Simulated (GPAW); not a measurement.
# CrTe2 (2H monolayer): G0W0 on several meshes in GPAW

Aim: the GW shift of CrTe2 (2H monolayer) against the k mesh.

Method: PBE and many-body steps on it, plane waves, in GPAW 26.7.0.

**1. Starting point**

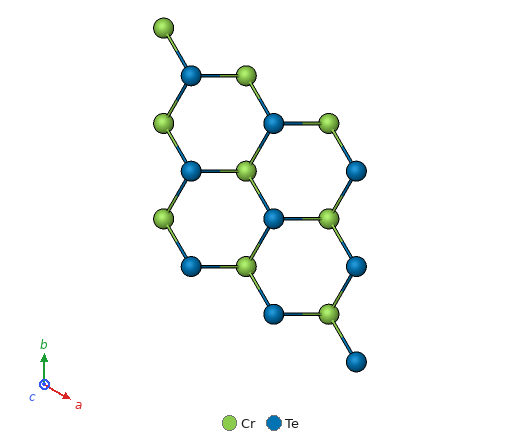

The starting structure, seen from above (chromium green, tellurium blue). 3×3×1 cells are drawn.

The cell holds 3 atoms: 1 Cr and 2 Te. Cell: a = 3.469 Å, b = 3.469 Å, c = 14.600 Å, α = 90.0°, β = 90.0°, γ = 120.0°. Vacuum lies along c.

As a file:

```xyz
3
Lattice="3.4691 0.0000 0.0000 -1.7346 3.0044 0.0000 0.0000 0.0000 14.6000" Properties=species:S:1:pos:R:3
Cr    0.0000    2.0029    7.3000
Te    1.7346    1.0015    9.0049
Te    1.7346    1.0015    5.5951
```

The structure was relaxed with PBE. The runs that relaxed it are not among those shown. Spin-orbit coupling is left out unless a step names it.

**2. Empty states on the mesh, 12×12×1 mesh, 257 bands**

This step: GPAW 26.7.0; DFT, PBE, plane waves, PAW.

The sums over transitions need many empty states on a uniform mesh; this step solves for them.

run.py reads:

```python
import json
import numpy as np
from gpaw.mpi import world
from gpaw import GPAW

calc = GPAW('gs.gpw').fixed_density(kpts={'size': (12, 12, 1), 'gamma': True},
    parallel={'domain': 1, 'band': 1},
    txt='nscf.txt')
calc.diagonalize_full_hamiltonian(nbands=257)
calc.write('full.gpw', mode='all')
res = {}
kpts = calc.get_ibz_k_points()
res['kpts'] = kpts
res['eigenvalues'] = [calc.get_eigenvalues(kpt=k) for k in range(len(kpts))]
res['n_electrons'] = calc.get_number_of_electrons()

if world.rank == 0:
    with open('result.json', 'w') as f:
        json.dump(res, f, default=lambda x: x.tolist())
```

Started as:

```sh
mpirun -n 4 gpaw python run.py
```

Numbers of over 12 decimals in the logs are rounded to 6 here.

What it wrote:

```text
Diagonalizing LCAO Hamiltonian
Converting LCAO to pw mode
convergence criteria:
- Maximum integral of absolute [eigenst]ate change: 4e-08 eV^2 / valence electron
maximum number of iterations: 100

SCF iterations
|iter     |     time |      energy | eigst |  dens |
|iter:   1|  |             | +0.29 |       |
|iter:   2|  |             | -1.31 |       |
|iter:   3|  |             | -2.31 |       |
[...]
|iter:  14|  |             | -7.22 |       |
|iter:  15|  |             | -7.38 |       |
|iter:  16|  |             | -7.64c|       |
SCF steps: 16
  __  _  _
 | _ |_)|_||  |
 |__||  | ||/\| - 26.7.0

Input parameters:
  mode=PW(ecut=450.000000),
  convergence={'density': 1e-06, 'bands': -3},
  gpts=array([18, 18, 72]),
  kpts=MonkhorstPack(size=(12, 12, 1), gamma=True),
  maxiter=100,
  nbands=16,
  occupations=Occupations(name='fermi-dirac', width=0.001, fixmagmom=False),
  parallel={'domain': 1, 'band': 1},
  xc=XC(name='PBE')
Matrix size: 3276x3276
# Writing to full.gpw (mode='all')
  [... matrices ...]

timing:  # [seconds]
  Total: 188.459  # ━━━━━━━━━━━━━━━━━━━━━━━━━━━━━━━━━━━━━━━━━━━━━━━━━━━━━━━━━
```

Elapsed: 3.3 min, on 4 MPI ranks of Arm Neoverse V1, shared host; peak memory 4.3 GiB.

Numbers from this step:

* gap: 0.5275 eV
* k of the valence top: 0.3333, 0.3333, 0
* k of the conduction bottom: 0.3333, 0.3333, 0
* least direct gap: 0.5275 eV
* k points computed: 19
* lowest point of the top converged band, above the valence top: 73.3559 eV

On this mesh the gap is 0.527 eV.

**3. 12×12×1**

G0W0 replaces the xc potential by the self-energy, built once from these orbitals. Only a window of levels is corrected, while the sums run over the empty bands that the input names.

This step: G0W0 on PBE, plane waves, PAW.

run.py reads:

```python
import json
import numpy as np
from gpaw.mpi import world
from gpaw.response.g0w0 import G0W0

gw = G0W0('full.gpw',
    filename='gw',
    kpts=[0, 9],
    bands=(7, 11),
    ecut=24,
    nbands=40,
    truncation='2D',
    integrate_gamma='sphere',
    q0_correction=True,
    frequencies={'type': 'nonlinear', 'domega0': 0.15, 'omega2': 15.0},
    eta=0.1,
    nblocksmax=True)
gw.calculate()
res = {mode: {k: v for k, v in r.items() if k != 'sigma_eskwn'}
       for mode, r in gw.all_results.items()}

if world.rank == 0:
    with open('result.json', 'w') as f:
        json.dump(res, f, default=lambda x: x.tolist())
```

Started as:

```sh
mpirun -n 4 gpaw python run.py
```

What it wrote:

```text
Using integrator: PointIntegrator
NonLinearFrequencyDescriptor(from 0.000 to 31.339 eV, 113 points)
Nonperiodic BCs:  [False False  True]
Using integrator: PointIntegrator
NonLinearFrequencyDescriptor(from 0.000 to 31.339 eV, 113 points)
Nonperiodic BCs:  [False False  True]
Applying analytical 2D correction to W:
    Evaluating Gamma point contribution to W on a 13x13x1 grid
  ___  _ _ _
 |   || | | |
 | | || | | |
 |__ ||_____|
 |___|

BZ k-points: Symmetries present (total): 12

  [... matrices ...]
144 k-points: 12 x 12 x 1 Monkhorst-Pack grid + [1/24,1/24,0.000000]
19 k-points in the irreducible part of the Brillouin zone
       k-points in crystal coordinates                weights
   0:    -0.00000000   -0.00000000    0.00000000          1/144
   1:     0.08333333   -0.00000000    0.00000000          6/144
   2:     0.16666667   -0.08333333    0.00000000          6/144
   3:     0.16666667   -0.00000000    0.00000000          6/144
   4:     0.25000000   -0.08333333    0.00000000         12/144
   5:     0.25000000   -0.00000000    0.00000000          6/144
   6:     0.33333333   -0.16666667    0.00000000          6/144
   7:     0.33333333   -0.08333333    0.00000000         12/144
   8:     0.33333333   -0.00000000    0.00000000          6/144
   9:     0.33333333    0.33333333    0.00000000          2/144
          ...
  18:     0.50000000    0.50000000    0.00000000          3/144

Distributing spins, k-points and bands (1 x 2 x 4) over 1 process
Number of blocks: 4

Quasi particle states:
k-points (IBZ indices): [0, 9]
Band range: (7, 11)
  [... matrices ...]
Computational parameters:
Plane wave cut-off: 24 eV
Number of bands: 40
Coulomb cutoff: 2D
Broadening: 0.1 eV

fxc modes: GW
Kernel: RPA
Using full-frequency real axis integration
Summing all q:

Calculating screened Coulomb potential
2D Coulomb truncation
NonLinearFrequencyDescriptor(from 0.000 to 31.339 eV, 113 points)
Removing empty qpoint cache files...

Calculating chi0 body with:
    Ground state adapter containing:
    Number of spins: 1
    Number of kpoints: 144
    Number of irreducible kpoints: 19
    Number of completely occupied states: 9
    Number of partially occupied states: 9
    Occupied states memory: 3.20361328125 M / cpu

    Linear response parametrization:
    q_c: [-2.0816681711721685e-17, -2.0816681711721685e-17, 0.0]
    Number of frequency points: 113
    Planewave cutoff: 24.0
    Number of bands: 40
    Number of planewaves: 53
    Broadening (eta): 0.1
    comm.size: 4
    kncomm.size: 1
    blockcomm.size: 4

    Memory estimate of potentially large arrays:
        chi0_wGG: 1.210850 M / cpu
Integrating chi0 body.

Symmetries of q_c:
    Direct symmetries (Uq -> q): 12
    Indirect symmetries (TUq -> q): 12
In total 24 allowed symmetries.

  [... matrices ...]
19 groups of equivalent kpoints. 86.805556% reduction.

Integral kind: spectral function
Integrating chi0 head and wings.

Symmetries of q_c:
    Direct symmetries (Uq -> q): 12
    Indirect symmetries (TUq -> q): 12
In total 24 allowed symmetries.

  [... matrices ...]
19 groups of equivalent kpoints. 86.805556% reduction.

Integral kind: spectral function wings

Calculating chi0 body with:
    Ground state adapter containing:
    Number of spins: 1
    Number of kpoints: 144
    Number of irreducible kpoints: 19
    Number of completely occupied states: 9
    Number of partially occupied states: 9
[... the further q-points ...]

Results:
f:      Occupation numbers
eps:     KS-eigenvalues [eV]
vxc:     KS vxc [eV]
exx:     Exact exchange [eV]
sigma:   Self-energies [eV]
dsigma:  Self-energy derivatives
Z:       Renormalization factors
qp:      QP-energies [eV]

k-point 0 (0): (-0.000, -0.000, 0.000)                GW
band       f     eps     vxc     exx   sigma  dsigma       Z      qp
                                                                   GW
   7   1.000   0.270 -23.029 -23.412   2.078  -0.545   0.647   1.367
   8   1.000   0.628 -21.969 -22.065   1.607  -0.594   0.627   1.575
   9   0.000   4.057 -17.789 -13.242  -2.612  -0.455   0.687   5.387
  10   0.000   4.057 -17.789 -13.242  -2.612  -0.455   0.687   5.387

k-point 1 (9): (0.333, 0.333, 0.000)                GW
band       f     eps     vxc     exx   sigma  dsigma       Z      qp
                                                                   GW
   7   1.000  -0.349 -18.690 -20.392   2.773  -0.555   0.643   0.340
   8   1.000   0.899 -23.475 -22.756   1.006  -0.592   0.628   1.983
   9   0.000   1.426 -24.641 -19.768  -2.455  -0.634   0.612   2.907
  10   0.000   2.162 -22.431 -17.448  -2.723  -0.540   0.649   3.630
```

Elapsed: 2 min, on 4 MPI ranks; peak memory 2.2 GiB; 7.9 min of CPU time.

This step gave:

```
G0W0 gap on the points computed              : 0.9236 eV
least direct G0W0 gap on the computed points : 0.9236 eV
Z at the valence top                         : 0.6283
Z at the conduction bottom                   : 0.6121
starting gap on the mesh                     : 0.5275 eV
k of the valence top                         : 0.3333, 0.3333, 0
k of the conduction bottom                   : 0.3333, 0.3333, 0
```

The gap on the mesh goes from 0.53 eV to 0.92 eV, a correction of +0.40 eV.

**4. Empty states on the mesh, 15×15×1 mesh, 50 bands**

This step: DFT, PBE, plane waves, PAW.

run.py reads:

```python
import json
import numpy as np
from gpaw.mpi import world
from gpaw import GPAW

calc = GPAW('gs.gpw').fixed_density(kpts={'size': (15, 15, 1), 'gamma': True},
    nbands=58,
    convergence={'bands': 50},
    txt='nscf.txt')
calc.write('full.gpw', mode='all')
res = {}
kpts = calc.get_ibz_k_points()
res['kpts'] = kpts
res['eigenvalues'] = [calc.get_eigenvalues(kpt=k) for k in range(len(kpts))]
res['n_electrons'] = calc.get_number_of_electrons()

if world.rank == 0:
    with open('result.json', 'w') as f:
        json.dump(res, f, default=lambda x: x.tolist())
```

Started as:

```sh
mpirun -n 4 gpaw python run.py
```

What it wrote:

```text
Diagonalizing LCAO Hamiltonian
Converting LCAO to pw mode
convergence criteria:
- Maximum integral of absolute [eigenst]ate change: 4e-08 eV^2 / valence electron
maximum number of iterations: 100

SCF iterations
|iter     |     time |      energy | eigst |  dens |
|iter:   1|  |             | +3.68 |       |
|iter:   2|  |             | +2.33 |       |
|iter:   3|  |             | +1.79 |       |
[...]
|iter:  15|  |             | -6.94 |       |
|iter:  16|  |             | -7.25 |       |
|iter:  17|  |             | -7.54c|       |
SCF steps: 17
  __  _  _
 | _ |_)|_||  |
 |__||  | ||/\| - 26.7.0

Input parameters:
  mode=PW(ecut=450.000000),
  convergence={'bands': 50},
  gpts=array([18, 18, 72]),
  kpts=MonkhorstPack(size=(15, 15, 1), gamma=True),
  maxiter=100,
  nbands=58,
  occupations=Occupations(name='fermi-dirac', width=0.001, fixmagmom=False),
  parallel={},
  xc=XC(name='PBE')
# Writing to full.gpw (mode='all')
  [... matrices ...]

timing:  # [seconds]
  Total: 0.052  # ━━━━━━━━━━━━━━━━━━━━━━━━━━━━━━━━━━━━━━━━━━━━━━━━━━━━━━━━━━━
```

Run time: 39 s. Hardware: 4 MPI ranks; peak memory 0.86 GiB; 2.6 min of CPU time.

This step gave:

| Property | Result |
| --- | --- |
| gap | 0.5275 eV |
| k of the valence top | 0.3333, 0.3333, 0 |
| k of the conduction bottom | 0.3333, 0.3333, 0 |
| least direct gap | 0.5275 eV |
| k points computed | 27 |
| lowest point of the top converged band, above the valence top | 19.54 eV |

On this mesh the gap is 0.527 eV.

**5. 15×15×1**

This step: G0W0 on PBE, plane waves, PAW.

run.py reads:

```python
import json
import numpy as np
from gpaw.mpi import world
from gpaw.response.g0w0 import G0W0

gw = G0W0('full.gpw',
    filename='gw',
    kpts=[0, 12],
    bands=(7, 11),
    ecut=24,
    nbands=40,
    truncation='2D',
    integrate_gamma='sphere',
    q0_correction=True,
    frequencies={'type': 'nonlinear', 'domega0': 0.15, 'omega2': 15.0},
    eta=0.1,
    nblocksmax=True)
gw.calculate()
res = {mode: {k: v for k, v in r.items() if k != 'sigma_eskwn'}
       for mode, r in gw.all_results.items()}

if world.rank == 0:
    with open('result.json', 'w') as f:
        json.dump(res, f, default=lambda x: x.tolist())
```

Started as:

```sh
mpirun -n 4 gpaw python run.py
```

What it wrote:

```text
Using integrator: PointIntegrator
NonLinearFrequencyDescriptor(from 0.000 to 31.339 eV, 113 points)
Nonperiodic BCs:  [False False  True]
Using integrator: PointIntegrator
NonLinearFrequencyDescriptor(from 0.000 to 31.339 eV, 113 points)
Nonperiodic BCs:  [False False  True]
Applying analytical 2D correction to W:
    Evaluating Gamma point contribution to W on a 11x11x1 grid
  ___  _ _ _
 |   || | | |
 | | || | | |
 |__ ||_____|
 |___|

BZ k-points: Symmetries present (total): 12

  [... matrices ...]
225 k-points: 15 x 15 x 1 Monkhorst-Pack grid
27 k-points in the irreducible part of the Brillouin zone
       k-points in crystal coordinates                weights
   0:     0.00000000    0.00000000    0.00000000          1/225
   1:     0.06666667    0.00000000    0.00000000          6/225
   2:     0.13333333   -0.06666667    0.00000000          6/225
[...]
9:     0.33333333   -0.13333333    0.00000000         12/225
          ...
  26:     0.46666667    0.46666667    0.00000000          6/225

Distributing spins, k-points and bands (1 x 2 x 4) over 1 process
Number of blocks: 4

Quasi particle states:
k-points (IBZ indices): [0, 12]
Band range: (7, 11)
  [... matrices ...]
Computational parameters:
Plane wave cut-off: 24 eV
Number of bands: 40
Coulomb cutoff: 2D
Broadening: 0.1 eV

fxc modes: GW
Kernel: RPA
Using full-frequency real axis integration
Summing all q:

Calculating screened Coulomb potential
2D Coulomb truncation
NonLinearFrequencyDescriptor(from 0.000 to 31.339 eV, 113 points)
Removing empty qpoint cache files...

Calculating chi0 body with:
    Ground state adapter containing:
    Number of spins: 1
    Number of kpoints: 225
    Number of irreducible kpoints: 27
    Number of completely occupied states: 9
[...]
q_c: [0.0, 0.0, 0.0]
    Number of frequency points: 113
    Planewave cutoff: 24.0
    Number of bands: 40
    Number of planewaves: 53
    Broadening (eta): 0.1
    comm.size: 4
    kncomm.size: 1
    blockcomm.size: 4

    Memory estimate of potentially large arrays:
        chi0_wGG: 1.210850 M / cpu
Integrating chi0 body.

Symmetries of q_c:
    Direct symmetries (Uq -> q): 12
    Indirect symmetries (TUq -> q): 12
In total 24 allowed symmetries.

  [... matrices ...]
27 groups of equivalent kpoints. 88.0% reduction.

Integral kind: spectral function
Integrating chi0 head and wings.

Symmetries of q_c:
    Direct symmetries (Uq -> q): 12
    Indirect symmetries (TUq -> q): 12
In total 24 allowed symmetries.

  [... matrices ...]
27 groups of equivalent kpoints. 88.0% reduction.

Integral kind: spectral function wings
256.930334s |

Calculating chi0 body with:
    Ground state adapter containing:
    Number of spins: 1
    Number of kpoints: 225
    Number of irreducible kpoints: 27
    Number of completely occupied states: 9
    Number of partially occupied states: 9
    Occupied states memory: 3.20361328125 M / cpu

[... the further q-points ...]

Results:
f:      Occupation numbers
eps:     KS-eigenvalues [eV]
vxc:     KS vxc [eV]
exx:     Exact exchange [eV]
sigma:   Self-energies [eV]
dsigma:  Self-energy derivatives
Z:       Renormalization factors
qp:      QP-energies [eV]

k-point 0 (0): (0.000, 0.000, 0.000)                GW
band       f     eps     vxc     exx   sigma  dsigma       Z      qp
                                                                   GW
   7   1.000   0.270 -23.029 -23.412   2.096  -0.548   0.646   1.377
   8   1.000   0.628 -21.969 -22.065   1.626  -0.594   0.628   1.588
   9   0.000   4.057 -17.789 -13.242  -2.631  -0.456   0.687   5.373
[...]
k-point 1 (12): (0.333, 0.333, 0.000)                GW
band       f     eps     vxc     exx   sigma  dsigma       Z      qp
                                                                   GW
[...]
9   0.000   1.426 -24.641 -19.771  -2.462  -0.632   0.613   2.902
  10   0.000   2.162 -22.431 -17.448  -2.737  -0.541   0.649   3.620
```

It took 3.8 min on 4 MPI ranks; peak memory 2.1 GiB; 15 min of CPU time.

This step gave:

- G0W0 gap on the points computed: 0.9121 eV
- least direct G0W0 gap on the computed points: 0.9121 eV
- Z at the valence top: 0.6273
- Z at the conduction bottom: 0.6128
- starting gap on the mesh: 0.5275 eV
- k of the valence top: 0.3333, 0.3333, 0
- k of the conduction bottom: 0.3333, 0.3333, 0

Against G0W0 in GPAW (12×12×1 mesh, 40 bands, screening to 24 eV, full frequency, Hilbert transform), the gap moves by −0.012 eV.

**6. The runs together**

Times are wall times on 4 MPI ranks of Arm Neoverse V1, shared host, good to a factor of about two.

| run | mesh | bands | screening cutoff (eV) | DFT gap (eV) | gap on the mesh (eV) | direct (eV) | time |
| --- | --- | --- | --- | --- | --- | --- | --- |
| 12×12×1 | 12×12×1 | 40 | 24 | 0.527 | 0.924 | 0.924 | 2 min |
| 15×15×1 | 15×15×1 | 40 | 24 | 0.527 | 0.912 | 0.912 | 3.8 min |

**7. What came out**

```json
{
  "12×12×1": "0.924 eV",
  "15×15×1": "0.912 eV",
  "known limits": "not at the basis limit; no spin polarisation; d states lean on the start; no spin-orbit coupling"
}
```

**Reading.** 15×15×1: −0.012 eV against 12×12×1. Bands and cutoff are finite, so the gap is not at the basis limit. The miss can reach some tenths of an eV and take either sign; the mesh is an error of its own. These stock PAW sets were not made for GW; the filled d or f shell of Te lies in the frozen core, which bears on start and correction. In the G0W0 runs levels were corrected at 2 k points alone, so a gap called «on the mesh» is the least over those, and an edge elsewhere would be missed. Mesh or cutoff lie under what a gap needs, so these runs test behaviour and cost; their gaps are not to be quoted. The runs have no spin polarisation. For a closed low-spin shell that is the natural state; where a d or f shell is open it is a constraint, and the gap is then not the crystal's own. With d states at the gap, one-shot GW leans hard on its start. The many-body steps are scalar-relativistic: spin-orbit coupling is not in them.

[Paths, hosts, dates, memory and timing lines, banners, echoed tables and standing remarks are left out of the program output.]

[Logs are printed without paths, hosts, clocks, repeated set-up lines and the standing remarks that a program may print on its own settings, such as how far it seeks lower states.]

[Runs of the session that timed out or met a known fault of the program may be left out.]

[Hosts, paths, dates, database ids (printed as entryN), source tags and the programs' standing remarks are cut or masked in the printed files.]
